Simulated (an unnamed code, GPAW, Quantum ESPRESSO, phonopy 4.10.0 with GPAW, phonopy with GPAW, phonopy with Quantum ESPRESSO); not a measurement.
# Rb3HSe (Pm-3m): modes at Γ in several programs, part 2 of 2

Is this structure of Rb3HSe (Pm-3m) stable at the zone centre, and do the programs agree?

Quantum ESPRESSO 7.5; DFT PBE, scalar-relativistic, plane waves, JTH PAW pseudopotentials (first level; the others are named where they enter).

So far, highest optical zone-centre mode (no LO-TO term) (cm⁻¹): step 5 (from forces to phonons, Quantum ESPRESSO PBE (own cell)) 134.

The structure was built from a prototype and need not be the compound's stable phase.

## Step 7: Displaced cells, GPAW PBE (own cell)

Level of this step: DFT PBE, scalar-relativistic, plane waves, GPAW PAW setups (GPAW).

Contents of forces.py:

```python
import os
import numpy as np
from ase.io import read, write
from gpaw import GPAW, PW, FermiDirac
from glob import glob
from ase.parallel import parprint, world

def calculator(label):
    return GPAW(mode=PW(650), xc='PBE', kpts={'size': (4, 4, 4), 'gamma': True}, occupations=FermiDirac(0.01),
                convergence={'forces': 1e-4, 'density': 1e-7}, maxiter=200, txt=label + '.txt')

forces = []
for name in sorted(glob('POSCAR-*')):
    atoms = read(name, format='vasp')
    atoms.calc = calculator(name.replace('POSCAR', 'disp'))
    forces.append(atoms.get_forces())
    parprint(name, 'energy', round(atoms.get_potential_energy(), 6), 'eV  largest force', round(float(abs(forces[-1]).max()), 5), 'eV/A', flush=True)
if world.rank == 0:
    np.save('forces.npy', np.array(forces))
```

Contents of POSCAR:

```
H  Se Rb
 1.0000000000000000
     6.5479889999999976    0.0000000000000000    0.0000000000000000
     0.0000000000000000    6.5479889999999976    0.0000000000000000
     0.0000000000000000    0.0000000000000000    6.5479889999999976
 H   Se  Rb 
   1   1   3
Direct
  0.0000000000000000  0.0000000000000000  0.0000000000000000
  0.5000000000000000  0.5000000000000000  0.5000000000000000
  0.5000000000000000  0.5000000000000000  0.0000000000000000
  0.5000000000000000  0.0000000000000000  0.5000000000000000
  0.0000000000000000  0.5000000000000000  0.5000000000000000
```

Contents of displace.py:

```python
import phonopy
from phonopy.interface.calculator import read_crystal_structure, write_supercells_with_displacements

cell, info = read_crystal_structure('POSCAR', interface_mode='vasp')
ph = phonopy.Phonopy(cell, supercell_matrix=[1, 1, 1], primitive_matrix='P')
ph.generate_displacements(distance=0.02)
write_supercells_with_displacements('vasp', ph.supercell, ph.supercells_with_displacements)
ph.save('phonopy_disp.yaml')
print(len(ph.supercells_with_displacements), 'displaced supercells of', len(ph.supercell), 'atoms')
```

Started as:

```sh
$ python displace.py
$ mpirun -n 4 gpaw python forces.py
```

Output:

```text
POSCAR-001 energy -11.742064 eV  largest force 0.00542 eV/A
POSCAR-002 energy -11.741494 eV  largest force 0.05363 eV/A
POSCAR-003 energy -11.741708 eV  largest force 0.04623 eV/A
```

Numbers from this step:

```yaml
net_force_left_over_by_displaced_cell: 0, 1.00e-5, 0 eV/Å
```

The largest force components lie between 0.0054 and 0.054 eV/Å. The forces are taken at 650 eV, well under the cutoff of the relaxation, so they carry a larger basis error.

## Step 8: From forces to phonons, GPAW PBE (own cell)

Contents of phonons.py:

```python
import numpy as np
import phonopy

ph = phonopy.load('phonopy_disp.yaml', produce_fc=False, is_nac=False)
f = np.load('forces.npy')
ph.forces = f - f.mean(axis=1, keepdims=True)
ph.produce_force_constants()
ph.symmetrize_force_constants()
ph.run_qpoints([[0, 0, 0]])
print('THz', np.round(ph.qpoints.frequencies[0], 3))
ph.set_irreps([0, 0, 0], degeneracy_tolerance=0.05)
ph.show_irreps()
```

Started as:

```sh
$ python phonons.py
```

Output:

```text
THz [-6.647 -6.647 -6.647 -0.625 -0.625 -0.625  0.     0.     0.     2.214
  2.214  2.214  4.033  4.033  4.033]

-------------------------------
  Irreducible representations
-------------------------------
q-point: [0. 0. 0.]
Point group: m-3m
Point group at q-point: m-3m

Original rotation matrices:

     1         2         3         4         5         6
 --------  --------  --------  --------  --------  --------
  1  0  0  -1  0  0   0 -1  0   0  1  0  -1  0  0   1  0  0
  0  1  0   0 -1  0   1  0  0  -1  0  0   0 -1  0   0  1  0
  0  0  1   0  0 -1   0  0  1   0  0 -1   0  0  1   0  0 -1

     7         8         9        10        11        12
 --------  --------  --------  --------  --------  --------
  0  1  0   0 -1  0   1  0  0  -1  0  0   0 -1  0   0  1  0
 -1  0  0   1  0  0   0 -1  0   0  1  0  -1  0  0   1  0  0
  0  0  1   0  0 -1   0  0 -1   0  0  1   0  0 -1   0  0  1

    13        14        15        16        17        18
 --------  --------  --------  --------  --------  --------
 -1  0  0   1  0  0   0  1  0   0 -1  0   0  0  1   0  0 -1
  0  1  0   0 -1  0   1  0  0  -1  0  0   1  0  0  -1  0  0
  0  0 -1   0  0  1   0  0 -1   0  0  1   0  1  0   0 -1  0

    19        20        21        22        23        24
 --------  --------  --------  --------  --------  --------
  0  0  1   0  0 -1   0  0  1   0  0 -1   0  0  1   0  0 -1
  0 -1  0   0  1  0  -1  0  0   1  0  0   0  1  0   0 -1  0
  1  0  0  -1  0  0   0 -1  0   0  1  0  -1  0  0   1  0  0

    25        26        27        28        29        30
 --------  --------  --------  --------  --------  --------
  0  0 -1   0  0  1   0  0 -1   0  0  1   0  0 -1   0  0  1
  1  0  0  -1  0  0   0 -1  0   0  1  0  -1  0  0   1  0  0
  0 -1  0   0  1  0  -1  0  0   1  0  0   0  1  0   0 -1  0

    31        32        33        34        35        36
 --------  --------  --------  --------  --------  --------
  0  0 -1   0  0  1   0  1  0   0 -1  0   1  0  0  -1  0  0
[...]
37        38        39        40        41        42
 --------  --------  --------  --------  --------  --------
[...]
43        44        45        46        47        48
 --------  --------  --------  --------  --------  --------
[...]
Transformation matrix:

 1.000  0.000  0.000
 0.000  1.000  0.000
 0.000  0.000  1.000

Rotation matrices after transformation matrix:

     E         i        C4        S4       C4^2       sgh
 --------  --------  --------  --------  --------  --------
[...]
C4        S4       C4^2       sgh       C2        sgd
 --------  --------  --------  --------  --------  --------
[...]
C4^2       sgh       C2        sgd       C3        S6
 --------  --------  --------  --------  --------  --------
[...]
C2        sgd       C3        S6        C4        S4
 --------  --------  --------  --------  --------  --------
[...]
C3        S6        C2        sgd       C3        S6
 --------  --------  --------  --------  --------  --------
[...]
C4        S4        C3        S6        C4        S4
 --------  --------  --------  --------  --------  --------
[...]
0  1  0   0 -1  0   0  0  1   0  0 -1   0  0  1   0  0 -1
  1  0  0  -1  0  0   1  0  0  -1  0  0   0 -1  0   0  1  0

    C3        S6        C2        sgd       C3        S6
 --------  --------  --------  --------  --------  --------
  0 -1  0   0  1  0  -1  0  0   1  0  0   0 -1  0   0  1  0
  0  0  1   0  0 -1   0  0  1   0  0 -1   0  0 -1   0  0  1
 -1  0  0   1  0  0   0  1  0   0 -1  0   1  0  0  -1  0  0

    C2        sgd       C3        S6        C4        S4
 --------  --------  --------  --------  --------  --------
 -1  0  0   1  0  0   0  1  0   0 -1  0   1  0  0  -1  0  0
  0  0 -1   0  0  1   0  0 -1   0  0  1   0  0 -1   0  0  1
  0 -1  0   0  1  0  -1  0  0   1  0  0   0  1  0   0 -1  0

Character table:

  1 (  -6.647): T1u
    ( 3,   0.0) ( 3, 180.0) ( 1,   0.0) ( 1, 180.0) ( 1, 180.0) ( 1,   0.0)
    ( 1,   0.0) ( 1, 180.0) ( 1, 180.0) ( 1,   0.0) ( 1, 180.0) ( 1,   0.0)
    ( 1, 180.0) ( 1,   0.0) ( 1, 180.0) ( 1,   0.0) ( 0,   0.0) ( 0,   0.0)
    ( 1, 180.0) ( 1,   0.0) ( 0,   0.0) ( 0,   0.0) ( 1,   0.0) ( 1, 180.0)
    ( 0,   0.0) ( 0,   0.0) ( 1, 180.0) ( 1,   0.0) ( 0,   0.0) ( 0,   0.0)
    ( 1,   0.0) ( 1, 180.0) ( 0,   0.0) ( 0,   0.0) ( 1,   0.0) ( 1, 180.0)
    ( 0,   0.0) ( 0,   0.0) ( 1, 180.0) ( 1,   0.0) ( 0,   0.0) ( 0,   0.0)
    ( 1, 180.0) ( 1,   0.0) ( 0,   0.0) ( 0,   0.0) ( 1,   0.0) ( 1, 180.0)

  4 (  -0.625): T2u
    ( 3,   0.0) ( 3, 180.0) ( 1, 180.0) ( 1,   0.0) ( 1, 180.0) ( 1,   0.0)
    ( 1, 180.0) ( 1,   0.0) ( 1, 180.0) ( 1,   0.0) ( 1,   0.0) ( 1, 180.0)
    ( 1, 180.0) ( 1,   0.0) ( 1,   0.0) ( 1, 180.0) ( 0,   0.0) ( 0,   0.0)
    ( 1,   0.0) ( 1, 180.0) ( 0,   0.0) ( 0,   0.0) ( 1, 180.0) ( 1,   0.0)
    ( 0,   0.0) ( 0,   0.0) ( 1,   0.0) ( 1, 180.0) ( 0,   0.0) ( 0,   0.0)
    ( 1, 180.0) ( 1,   0.0) ( 0,   0.0) ( 0,   0.0) ( 1, 180.0) ( 1,   0.0)
    ( 0,   0.0) ( 0,   0.0) ( 1,   0.0) ( 1, 180.0) ( 0,   0.0) ( 0,   0.0)
    ( 1,   0.0) ( 1, 180.0) ( 0,   0.0) ( 0,   0.0) ( 1, 180.0) ( 1,   0.0)

  7 (  -0.000): T1u
[...]
10 (   2.214): T1u
[...]
13 (   4.033): T1u
    ( 3,   0.0) ( 3, 180.0) ( 1,   0.0) ( 1, 180.0) ( 1, 180.0) ( 1,   0.0)
    ( 1,   0.0) ( 1, 180.0) ( 1, 180.0) ( 1,   0.0) ( 1, 180.0) ( 1,   0.0)
    ( 1, 180.0) ( 1,   0.0) ( 1, 180.0) ( 1,   0.0) ( 0,   0.0) ( 0,   0.0)
    ( 1, 180.0) ( 1,   0.0) ( 0,   0.0) ( 0,   0.0) ( 1,   0.0) ( 1, 180.0)
    ( 0,   0.0) ( 0,   0.0) ( 1, 180.0) ( 1,   0.0) ( 0,   0.0) ( 0,   0.0)
    ( 1,   0.0) ( 1, 180.0) ( 0,   0.0) ( 0,   0.0) ( 1,   0.0) ( 1, 180.0)
    ( 0,   0.0) ( 0,   0.0) ( 1, 180.0) ( 1,   0.0) ( 0,   0.0) ( 0,   0.0)
    ( 1, 180.0) ( 1,   0.0) ( 0,   0.0) ( 0,   0.0) ( 1,   0.0) ( 1, 180.0)
```

Numbers from this step:

```yaml
highest_optical_zone_centre_mode_no_lo_to_term: 134.5 cm⁻¹
lowest_optical_zone_centre_mode: -221.7 cm⁻¹
```

No LO-TO term; unit eigenvectors of the mass-weighted matrix. Modes at Γ, with each element's share of the kinetic energy (negative means imaginary):

```
mode  frequency (cm⁻¹)  symmetry  H %  Se %  Rb %
   1            -221.7       T1u   93     2     5
   2            -221.7       T1u   93     2     5
   3            -221.7       T1u   93     2     5
   4             -20.8       T2u    0     0   100
   5             -20.8       T2u    0     0   100
   6             -20.8       T2u    0     0   100
   7               0.0       T1u    0    23    76
   8               0.0       T1u    0    23    76
   9               0.0       T1u    0    23    76
  10              73.8       T1u    7    29    65
  11              73.8       T1u    7    28    65
  12              73.8       T1u    7    28    65
  13             134.5       T1u    0    47    53
  14             134.5       T1u    0    47    53
  15             134.5       T1u    0    47    53
```

The highest optical mode goes from 133.8 cm⁻¹ in the first level to 134.5 cm⁻¹, in a cell 1.3 % smaller.

## Step 9: The two compared: Quantum ESPRESSO PBE JTH PAW 40 (own cell) and GPAW PBE 650 (own cell)

Both runs label their modes, so like is set beside like.

Numbers from this step:

| Quantity | Value |
| --- | --- |
| root-mean-square difference | 5.03 cm⁻¹ |
| largest difference | 10.01 cm⁻¹ |

Optical modes, paired by symmetry label. Frequencies side by side, by row:

```
q (reciprocal lattice)  mode  Quantum ESPRESSO PBE JTH PAW 40 (own cell) (cm⁻¹)  GPAW PBE 650 (own cell) (cm⁻¹)
                 0 0 0     1                                               -221                          -221.7
                 0 0 0     2                                               -221                          -221.7
                 0 0 0     3                                               -221                          -221.7
                 0 0 0     4                                             -10.82                          -20.83
                 0 0 0     5                                             -10.82                          -20.83
                 0 0 0     6                                             -10.82                          -20.83
                 0 0 0    10                                              73.94                           73.85
                 0 0 0    11                                              73.94                           73.85
                 0 0 0    12                                              73.94                           73.85
                 0 0 0    13                                              133.8                           134.5
                 0 0 0    14                                              133.8                           134.5
                 0 0 0    15                                              133.8                           134.5
```

The largest difference on the solved modes is 10.0 cm⁻¹, 4.5 % of the first level's largest frequency in size, on a mode that goes from 11i to 21i cm⁻¹.

## Step 10: Forces on displaced atoms, GPAW PBE szp(dzp)

Atomic orbitals (szp(dzp)) on a grid make a smaller and less complete basis than plane waves.

This step: DFT PBE, scalar-relativistic, numerical atomic orbitals (szp(dzp)), GPAW PAW setups (GPAW 26.7.0).

forces.py, as its differences from that of step 7:

```diff
@@ -3,3 +3,3 @@
 from ase.io import read, write
-from gpaw import GPAW, PW, FermiDirac
+from gpaw import GPAW, FermiDirac
 from glob import glob
@@ -8,4 +8,4 @@
 def calculator(label):
-    return GPAW(mode=PW(650), xc='PBE', kpts={'size': (4, 4, 4), 'gamma': True}, occupations=FermiDirac(0.01),
-                convergence={'forces': 1e-4, 'density': 1e-7}, maxiter=200, txt=label + '.txt')
+    return GPAW(mode='lcao', basis='szp(dzp)', h=0.14, xc='PBE', kpts={'size': (4, 4, 4), 'gamma': True},
+                occupations=FermiDirac(0.01), convergence={'density': 1e-7}, maxiter=200, txt=label + '.txt')
```

Contents of POSCAR:

```
H  Se Rb
 1.0000000000000000
     6.5759236999999970    0.0000000000000000    0.0000000000000000
     0.0000000000000000    6.5759236999999970    0.0000000000000000
     0.0000000000000000    0.0000000000000000    6.5759236999999970
 H   Se  Rb 
   1   1   3
Direct
  0.0000000000000000  0.0000000000000000  0.0000000000000000
  0.4999999999999999  0.4999999999999999  0.4999999999999999
  0.4999999999999999  0.4999999999999999  0.0000000000000000
  0.4999999999999999  0.0000000000000000  0.4999999999999999
  0.0000000000000000  0.4999999999999999  0.4999999999999999
```

displace.py is that of step 7.

Started as:

```sh
$ python displace.py
$ mpirun -n 4 gpaw python forces.py
```

Output:

```text
POSCAR-001 energy -10.179356 eV  largest force 0.00605 eV/A
POSCAR-002 energy -10.178165 eV  largest force 0.10525 eV/A
POSCAR-003 energy -10.179362 eV  largest force 0.06065 eV/A
```

Numbers from this step:

- net force left over, by displaced cell: 0.0017, 0.03057, 0.00334 eV/Å

The largest force components lie between 0.0060 and 0.11 eV/Å. The forces don't sum to zero: up to 0.031 eV/Å is left over, a ripple of the grid that the frequencies inherit.

## Step 11: From forces to phonons, GPAW PBE szp(dzp)

phonons.py is that of step 8.

Started as:

```sh
$ python phonons.py
```

Output:

```text
THz [-5.741 -5.741 -5.741 -4.817 -4.817 -4.817 -0.    -0.     0.     3.134
  3.134  3.134  5.164  5.164  5.164]

-------------------------------
  Irreducible representations
-------------------------------
q-point: [0. 0. 0.]
Point group: m-3m
Point group at q-point: m-3m

Original rotation matrices:

     1         2         3         4         5         6
 --------  --------  --------  --------  --------  --------
  1  0  0  -1  0  0   0 -1  0   0  1  0  -1  0  0   1  0  0
  0  1  0   0 -1  0   1  0  0  -1  0  0   0 -1  0   0  1  0
  0  0  1   0  0 -1   0  0  1   0  0 -1   0  0  1   0  0 -1

     7         8         9        10        11        12
 --------  --------  --------  --------  --------  --------
[...]
13        14        15        16        17        18
 --------  --------  --------  --------  --------  --------
[...]
37        38        39        40        41        42
[...]
43        44        45        46        47        48
[...]
Transformation matrix:

 1.000  0.000  0.000
 0.000  1.000  0.000
[...]
C2        sgd       C3        S6        C4        S4
[...]
C3        S6        C2        sgd       C3        S6
[...]
C4        S4        C3        S6        C4        S4
[...]
C3        S6        C2        sgd       C3        S6
 --------  --------  --------  --------  --------  --------
[...]
C2        sgd       C3        S6        C4        S4
 --------  --------  --------  --------  --------  --------
[...]
0  0 -1   0  0  1   0  0 -1   0  0  1   0  0 -1   0  0  1
  0 -1  0   0  1  0  -1  0  0   1  0  0   0  1  0   0 -1  0

Character table:

  1 (  -5.741): T1u
    ( 3,   0.0) ( 3, 180.0) ( 1,   0.0) ( 1, 180.0) ( 1, 180.0) ( 1,   0.0)
    ( 1,   0.0) ( 1, 180.0) ( 1, 180.0) ( 1,   0.0) ( 1, 180.0) ( 1,   0.0)
    ( 1, 180.0) ( 1,   0.0) ( 1, 180.0) ( 1,   0.0) ( 0,   0.0) ( 0,   0.0)
[...]
4 (  -4.817): T2u
[...]
7 (  -0.000): T1u
[...]
10 (   3.134): T1u
[...]
13 (   5.164): T1u
[...]
( 0,   0.0) ( 0,   0.0) ( 1, 180.0) ( 1,   0.0) ( 0,   0.0) ( 0,   0.0)
    ( 1, 180.0) ( 1,   0.0) ( 0,   0.0) ( 0,   0.0) ( 1,   0.0) ( 1, 180.0)
```

Worked out from the results:

| Property | Result |
| --- | --- |
| highest optical zone-centre mode (no LO-TO term) | 172.3 cm⁻¹ |
| lowest optical zone-centre mode | -191.5 cm⁻¹ |

No LO-TO term; unit eigenvectors of the mass-weighted matrix. The modes at Γ (shares of kinetic energy by element, %) (negative means imaginary):

```
mode  frequency (cm⁻¹)  symmetry  H %  Se %  Rb %
   1            -191.5       T1u   76     8    15
   2            -191.5       T1u   76     8    15
   3            -191.5       T1u   76     8    15
   4            -160.7       T2u    0     0   100
   5            -160.7       T2u    0     0   100
   6            -160.7       T2u    0     0   100
   7               0.0       T1u    0    23    76
   8               0.0       T1u    0    23    76
   9               0.0       T1u    0    23    76
  10             104.5       T1u   18     6    76
  11             104.5       T1u   18     6    76
  12             104.5       T1u   18     6    76
  13             172.3       T1u    5    63    32
  14             172.3       T1u    5    63    32
  15             172.3       T1u    5    63    32
```

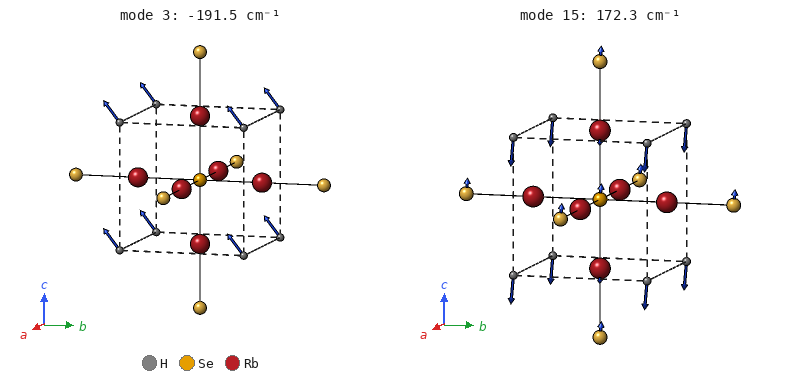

Displacement patterns of modes 3 and 15 at Γ; arrows are exaggerated. Some periodic images of atoms are drawn too.

The highest optical mode goes from 134 cm⁻¹ in the first level to 172 cm⁻¹ in the same cell.

## Step 12: The two compared: Quantum ESPRESSO PBE JTH PAW 40 (own cell) and GPAW PBE szp(dzp)

Worked out from the results:

```
root-mean-square difference : 80.21 cm⁻¹
largest difference          : 149.8 cm⁻¹
```

Optical modes, paired by symmetry label. Frequencies side by side, by row:

```
q (reciprocal lattice)  mode  Quantum ESPRESSO PBE JTH PAW 40 (own cell) (cm⁻¹)  GPAW PBE szp(dzp) (cm⁻¹)
                 0 0 0     1                                               -221                    -191.5
                 0 0 0     2                                               -221                    -191.5
                 0 0 0     3                                               -221                    -191.5
                 0 0 0     4                                             -10.82                    -160.7
                 0 0 0     5                                             -10.82                    -160.7
                 0 0 0     6                                             -10.82                    -160.7
                 0 0 0    10                                              73.94                     104.5
                 0 0 0    11                                              73.94                     104.5
                 0 0 0    12                                              73.94                     104.5
                 0 0 0    13                                              133.8                     172.3
                 0 0 0    14                                              133.8                     172.3
                 0 0 0    15                                              133.8                     172.3
```

The largest difference on the solved modes is 149.8 cm⁻¹, 68 % of the first level's largest frequency in size, on a mode that goes from 11i to 161i cm⁻¹.

## Step 13: The ladder

Results are set side by side.

Optical modes at the zone centre, no LO-TO term. Levels:

```
                                     level  volume (Å³/atom)  highest (cm⁻¹)  median (cm⁻¹)  lowest optical (cm⁻¹)  imaginary modes
Quantum ESPRESSO PBE JTH PAW 40 (own cell)             56.87           133.8           31.6                   -221                6
                   GPAW PBE 650 (own cell)             56.15           134.5           26.5                 -221.7                6
                         GPAW PBE szp(dzp)             56.87           172.3          -28.1                 -191.5                6
```

The highest mode spans 133.8 to 172.3 cm⁻¹ over the rows.

## Step 14: What came out

```yaml
space_group_after_relaxation: Pm-3m
highest_and_lowest_optical_mode_quantum_espresso_pbe_jth_paw_40_own_cell: 134 and -221 cm⁻¹
highest_and_lowest_optical_mode_gpaw_pbe_650_own_cell: 134 and -222 cm⁻¹
highest_and_lowest_optical_mode_gpaw_pbe_szp_dzp: 172 and -192 cm⁻¹
highest_optical_zone_centre_mode_no_lo_to_term_first_level: 133.8 cm⁻¹
```

What this shows: With Quantum ESPRESSO PBE the optical modes of Rb3HSe at the zone centre run from 221i to 134 cm⁻¹, so the structure is a saddle point at this level. Without the LO-TO term the highest polar mode is the transverse one. In the first level's cell, GPAW PBE szp(dzp) misses Quantum ESPRESSO PBE JTH PAW 40 by 36 % of its largest frequency in size (root mean square). Each in its own relaxed cell, GPAW PBE 650 misses Quantum ESPRESSO PBE JTH PAW 40 by 2.3 % of its largest frequency in size (root mean square). GPAW PBE 650 (own cell) and GPAW PBE szp(dzp) stand 34 % apart by the same measure. Imaginary modes count as negative numbers here; near zero a small change of the force constants moves a frequency far, so these shares overstate differences in soft modes and another measure could rank the levels otherwise. The forces of GPAW PBE szp(dzp) don't sum to zero, a ripple of the grid, which takes part in the differences above. Every level has imaginary modes at the zone centre, so this structure is a saddle point. No LO-TO term was added to the displaced-cell results, so polar modes near Γ lack their splitting. These are harmonic frequencies at zero temperature: anharmonic shifts and linewidths and thermal expansion are left out. The structure is a hypothetical one, built on a prototype.

[Host names and launcher messages were left out of these logs when they were recorded.]

[Logs are printed without paths, hosts, clocks, repeated set-up lines and the standing remarks that a program may print on its own settings, such as how far it seeks lower states.]

[Hosts, paths, dates, database ids (printed as entryN), source tags and the programs' standing remarks are cut or masked in the printed files.]
